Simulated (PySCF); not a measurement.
# Excited-state calculation, with input and output: C₆H₈SSi

C₆H₈SSi, computed with TDDFT HSE06/def2-SVPD, vertical, gas phase, core orbitals frozen in the response (PySCF 2.14.0).

The geometry comes from this level: GFN2-xTB. It belongs to a series of runs on one base structure; here: HSE06/def2-SVPD; 25 states; damp 0.3.

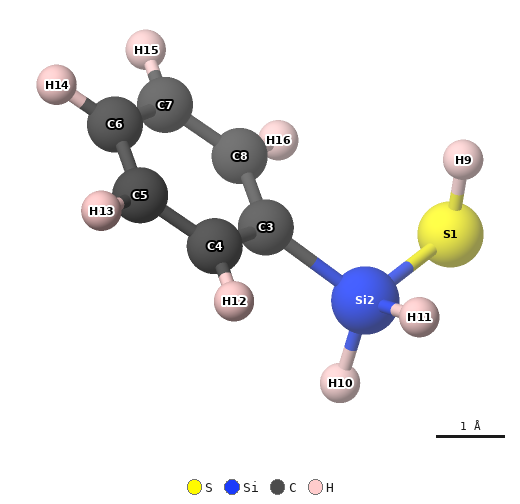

**Figure 1.** The structure (ball-and-stick view, seen at a tilt; atoms are numbered from 1 in the order of the input). Bond lengths as drawn: C–C 1.38 to 1.39 Å, C–H 1.08 Å, C–Si 1.88 Å, H–S 1.32 Å, H–Si 1.46 Å and S–Si 2.15 Å.

### Input file
```
{"job": {"kind": "uv", "xc": "HSE06", "basis": "def2-SVPD", "nstates": 25, "ntriplets": 2, "tda": false, "scf": {"damp": 0.3}}, "charge": 0, "multiplicity": 1}
S      3.486632     0.695304     0.029071
Si     2.072335    -0.912322    -0.206502
C      0.318114    -0.280877     0.066605
C     -0.710472    -1.192108     0.294085
C     -2.013806    -0.766948     0.468402
C     -2.314821     0.584461     0.416088
C     -1.305235     1.504703     0.192995
C     -0.002222     1.073605     0.019767
H      3.112591     1.055829     1.247499
H      2.304969    -1.354927    -1.574297
H      2.410859    -1.938268     0.777562
H     -0.481221    -2.247418     0.334545
H     -2.798330    -1.488579     0.644300
H     -3.333555     0.917549     0.550381
H     -1.533471     2.559864     0.151435
H      0.780033     1.799077    -0.155860
```

The first line tells a small driver script what to run in PySCF; the rest is the geometry in Å.

Run on 1 CPU thread, shared host.

Command:
```bash
OMP_NUM_THREADS=1 python <driver script> task.json out
```

### The program's output
```
damping 0.30 in the first 6 cycles
final grid: 133896 points
cycle   1  E = -920.2668249828  dE =  1.066e+00  |g| = 3.790e-01  |ddm| = 1.292e+01
cycle   2  E = -920.2979150959  dE = -3.109e-02  |g| = 2.095e-01  |ddm| = 2.531e+00
cycle   3  E = -920.3060256783  dE = -8.111e-03  |g| = 1.253e-01  |ddm| = 1.133e+00
cycle   4  E = -920.3087188552  dE = -2.693e-03  |g| = 7.859e-02  |ddm| = 7.923e-01
cycle   5  E = -920.3095755033  dE = -8.566e-04  |g| = 5.614e-02  |ddm| = 4.685e-01
cycle   6  E = -920.3079309976  dE =  1.645e-03  |g| = 9.304e-02  |ddm| = 5.148e-01
cycle   7  E = -920.3015859891  dE =  6.345e-03  |g| = 1.730e-01  |ddm| = 8.895e-01
cycle   8  E = -920.3103633910  dE = -8.777e-03  |g| = 2.041e-02  |ddm| = 5.904e-01
cycle   9  E = -920.3104864090  dE = -1.230e-04  |g| = 9.148e-04  |ddm| = 6.938e-02
cycle  10  E = -920.3104863567  dE =  5.234e-08  |g| = 1.059e-03  |ddm| = 5.386e-03
cycle  11  E = -920.3104866791  dE = -3.225e-07  |g| = 1.495e-04  |ddm| = 3.267e-03
cycle  12  E = -920.3104866653  dE =  1.378e-08  |g| = 1.322e-05  |ddm| = 5.247e-04
cycle  13  E = -920.3104866654  dE = -4.002e-11  |g| = 6.569e-06  |ddm| = 8.673e-05
converged SCF energy = -920.3104866654

Static polarisability (au): isotropic 114.914, principal 77.852 117.885 149.005

Singlet excitations
state   eV       nm        f      main configurations
  1   5.3868    230.2   0.00269   H-1->L 0.56, H-2->L+1 0.30, H->L+1 0.12
  2   5.4370    228.0   0.01169   H->L 0.94
  3   5.8214    213.0   0.00382   H->L+1 0.83, H-2->L+1 0.12
  4   5.9940    206.8   0.06723   H-2->L 0.66, H-1->L+1 0.27
  5   6.1230    202.5   0.02600   H->L+2 0.89
  6   6.3837    194.2   0.01003   H->L+3 0.66, H->L+4 0.18
  7   6.6134    187.5   0.06179   H-2->L+2 0.56, H-2->L+1 0.18, H-1->L 0.09
  8   6.6531    186.4   0.12796   H-1->L+2 0.54, H-1->L+1 0.17, H-2->L+2 0.08
  9   6.7006    185.0   0.00837   H-3->L 0.84, H-4->L 0.09
 10   6.8994    179.7   0.04642   H->L+4 0.37, H-2->L+3 0.23, H->L+3 0.22
 11   6.9145    179.3   0.19792   H-1->L+2 0.29, H-2->L+1 0.21, H-1->L 0.14
 12   6.9704    177.9   0.56445   H-1->L+1 0.34, H-2->L+2 0.24, H-2->L 0.12
 13   6.9843    177.5   0.02328   H-3->L+1 0.58, H-1->L+3 0.22, H-4->L+1 0.10
 14   7.0079    176.9   0.07335   H-1->L+3 0.56, H-3->L+1 0.11
 15   7.0499    175.9   0.02993   H-2->L+3 0.54, H->L+4 0.15
 16   7.3077    169.7   0.01012   H-2->L+4 0.28, H->L+5 0.23, H-4->L 0.14
 17   7.3262    169.2   0.00319   H-4->L 0.44, H-5->L 0.23, H->L+5 0.12
 18   7.3851    167.9   0.01665   H-1->L+4 0.53, H->L+5 0.20, H-2->L+4 0.10
 19   7.3957    167.6   0.01863   H-2->L+4 0.45, H-1->L+4 0.29, H->L+5 0.12
 20   7.4718    165.9   0.00926   H-5->L 0.65, H-4->L 0.23
 21   7.5755    163.7   0.03282   H->L+6 0.72
 22   7.6732    161.6   0.01521   H-2->L+5 0.45, H-4->L+1 0.23, H-5->L+1 0.18
 23   7.6793    161.5   0.00153   H-2->L+5 0.33, H-4->L+1 0.21, H-5->L+1 0.21
 24   7.7277    160.4   0.01227   H-1->L+5 0.82
 25   7.7709    159.5   0.08571   H->L+7 0.62, H-3->L+2 0.10, H->L+9 0.08

Triplet excitations (Tamm-Dancoff, eV): 4.0665 4.6595
```

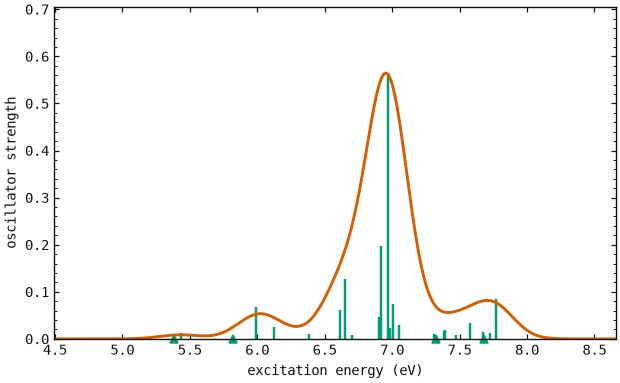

**Figure 2.** Computed excitations as sticks (degenerate states added up, dark ones marked on the axis), with a Gaussian envelope of 0.35 eV full width at half maximum, scaled to the tallest. Of the 25 states the lowest lies at 5.39 eV (f = 0.003); the strongest line is at 6.97 eV, or 178 nm (f = 0.564).

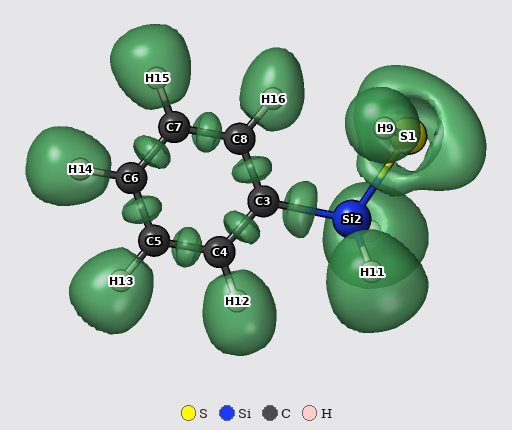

**Figure 3.** Isosurface of the ELF at 0.8 (green), seen at a tilt. Core shells and regions of very low density are left out. Values along the shortest contacts: C–Si (1.88 Å): the ELF peaks at about 0.95 between the atoms (localised, shared-pair bonding).

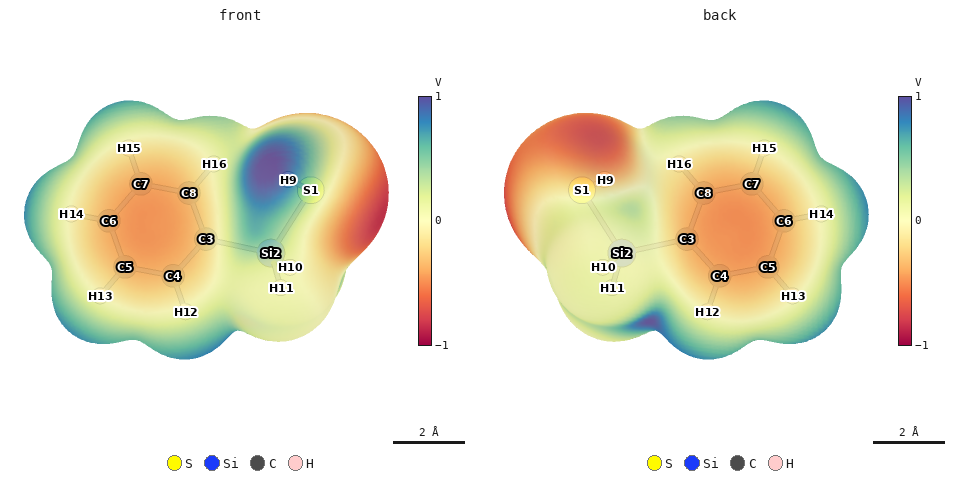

**Figure 4.** The electrostatic potential painted on the density surface at 0.001 e/bohr³, seen face on and from behind; red is negative and blue positive. Its dipole moment is 2.07 D.

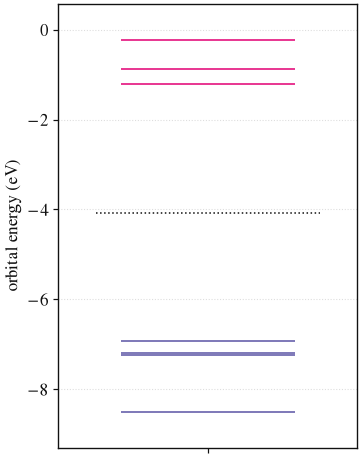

**Figure 5.** Orbital energies near the frontier; the dotted line parts filled from empty levels, and levels within 0.02 eV of each other stand side by side. Highest filled −6.93 eV, lowest empty −1.22 eV, 5.71 eV apart.

### Results in brief

| quantity | value |
| --- | --- |
| outcome | converged |
| total energy | −920.310487 hartree |
| HOMO | −6.93 eV |
| LUMO | −1.22 eV |
| dipole moment | 2.07 D |
| mean polarisability | 114.91 a.u. |
| lowest singlet excitation | 5.39 eV |
| wall time | 1.9 min |
| peak memory | 1.1 GiB |

### Remarks

Settings chosen away from the usual ones: HSE06/def2-SVPD; 25 states; damp 0.3.

Hardware used: one thread of Arm Neoverse V1. The machine was shared with other jobs.
